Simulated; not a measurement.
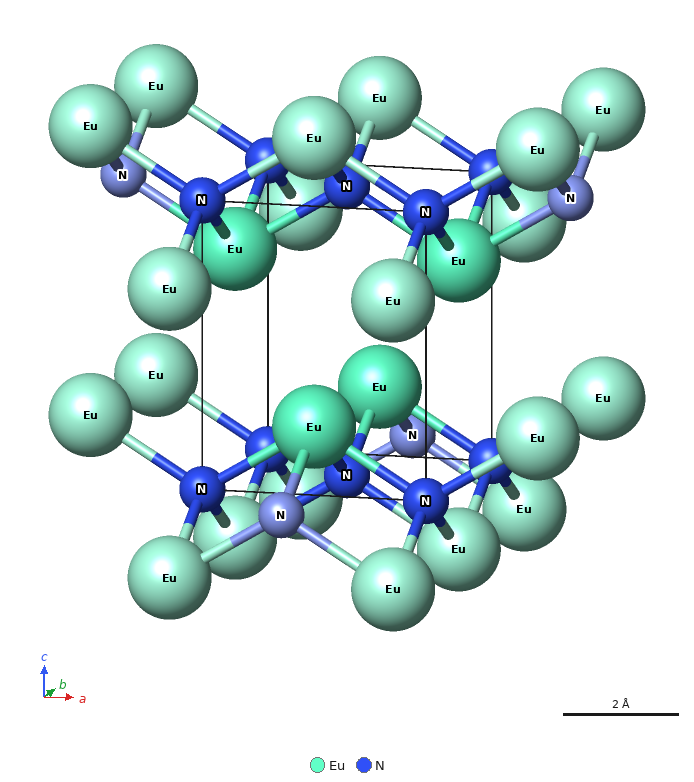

Figure 1. The structure as given in the input (ball-and-stick view of the cell of the calculation, seen slightly off an axis; neighbours outside the cell are drawn fainter). An atom can appear more than once, as a periodic image. Near neighbours in the periodic cell (some may lie outside the picture): Eu has 4 N at 2.37 Å; N has 4 Eu at 2.37 Å.

EuN: single-point calculation (part 1 of 4)

EuN (P4/nmm, 4 atoms in the cell), computed with DFT LDA+U, non-collinear, scalar-relativistic, plane waves, PAW, Ueff = 4 eV on Eu atom 1 f; Ueff = 4 eV on Eu atom 2 f.

The structure was built on a prototype by a generator; it need not be a known phase. The run did not end well. It belongs to a series of runs on one base structure; here: canted directions held.

### What the program printed
```
Warning: output.stress: scf.convergence.dr2_threshold = 1e-7 eV (the SCF's general default) is looser than the 4e-10 eV advised for a printed stress (1e-10 eV for each atom of the cell: 4). What an SCF threshold leaves in a stress goes as its square root, and in the free energy as the threshold itself, and one threshold admits the most on a small cell: of the crystals measured, under no hybrid functional and no lock of the moments, on runs that ended without the residual-converged pass, on stresses that held no estimate of that error, the worst erred by over 100 MPa in a component at 1e-7 eV an atom and by under 5 at 1e-10. Set scf.convergence.dr2_threshold to 4e-10 eV or tighter. The threshold is an SCF's pass mark: one that does not reach it within its budget of iterations ends unconverged, or closes short of it on a stop that the run arms, and scf.convergence.dr2_threshold's page says what that costs each kind of run
Warning: output.stress: the lock of the moments that magnetization.spin_locking holds to the close lets an SCF meet its threshold on dr2 anywhere within the lock's freeze window, and the stress can move with the moments there: no threshold on dr2 bounds that. The window is the square root of the freeze energy over magnetization.spin_locking.lambda. Set magnetization.spin_locking.freeze_energy_tol to 1e-7 of magnetization.spin_locking.lambda or tighter (1e-7 eV at magnetization.spin_locking.lambda's default), and hold the SCF's own gates tight with it: the threshold on dr2 and, on a non-collinear run, whose gate on the magnetisation can be let go, scf.convergence.magnetization_residual_energy_tol, under 2e-7 eV over the cell's volume in cubic angstroms (a run under these bars is not thereby shown to hold its stress)
Eu: projections on atomic orbitals take those of the free atom [Kr 4d10] 4f7 5s2 5p6 5d0 6s2, of charge +0.00 (hamiltonian.pseudopotentials.projection_atoms); the dataset's partial waves leave at most 1.0e-3 of an orbital's norm unspanned inside its sphere
N: projections on atomic orbitals take those of the free atom [He] 2s2 2p3, of charge +0.00 (hamiltonian.pseudopotentials.projection_atoms); the dataset's partial waves leave at most 9.3e-9 of an orbital's norm unspanned inside its sphere
band count auto-derived: 70, from the close of a first SCF at 54 (N_el = 44.0; filled up to band 44; 54 by the electrons, moments and atoms)
Engine: dft, aarch64-unknown-linux-gnu
Pseudopotentials: kind: paw
Pseudopotential: Eu, paw, valence charge 17, recommended cutoff 420 eV (normal), Eu.paw
Pseudopotential: N, paw, valence charge 5, recommended cutoff 420 eV (normal), N.paw
Functional definition: SPW92
  exchange = slater_x
  correlation = pw_c
Crystal: 4 atoms, lattice volume = 85.208 Å³
Basis set: ecut = 420 eV, 1657 PW (Γ)
Bands: 54, of which v1, the nominal top of the filled ones, is band 44 counted from 1 (43 counted from 0)
Symmetry: 1 space group operations + 1 with time reversal
Magnetic group: BNS 6.20 (UNI 27), of the structure as read, at distance tolerance 4.4e-5 Å
k-points: 55 of 100 (time reversal used)
Non-local potential: Eu, projectors of the file, l = 0: 3, l = 1: 2, l = 2: 2, l = 3: 3
Non-local potential: N, projectors of the file, l = 0: 2, l = 1: 2, l = 2: 1
PAW form: soft (Blöchl's): semilocal exchange-correlation on the pseudo side does not see the compensation charge
PAW frozen core: Eu, regenerated for the run's functional, and the local potential with it (the file was generated under x = pbe(κ = 0.804, μ = 0.2195149727645171), c = pbe(β = 0.06672455060314922))
PAW frozen core: N, regenerated for the run's functional, and the local potential with it (the file was generated under x = pbe(κ = 0.804, μ = 0.2195149727645171), c = pbe(β = 0.06672455060314922))
PAW one-centre angular grid: Eu, 590 points (default); XC on 64 Gauss nodes
PAW one-centre angular grid: N, 110 points (default); XC on 64 Gauss nodes
Initial density: superposition of atomic densities (chi_scale 0.1, normalization cell)
Starting moments: Σ|m| = 12 μB on 2 of 4 sites
Initial wavefunctions: pseudopotential atomic-orbital guess
Functional: x = slater, c = lda
```

Timing: the run behind this (4 atoms in its input) was stopped at its time limit after 6.2 min of wall time on 4 threads of Arm Neoverse N1, with a peak memory of 0.85 GiB. Launch command: `dft run input.yaml --threads 4 --pin off --max-ram 6144MiB --backend cpu --events-out ev --progress --plain --runs-dir out`. The host was shared, and the program was a development build.
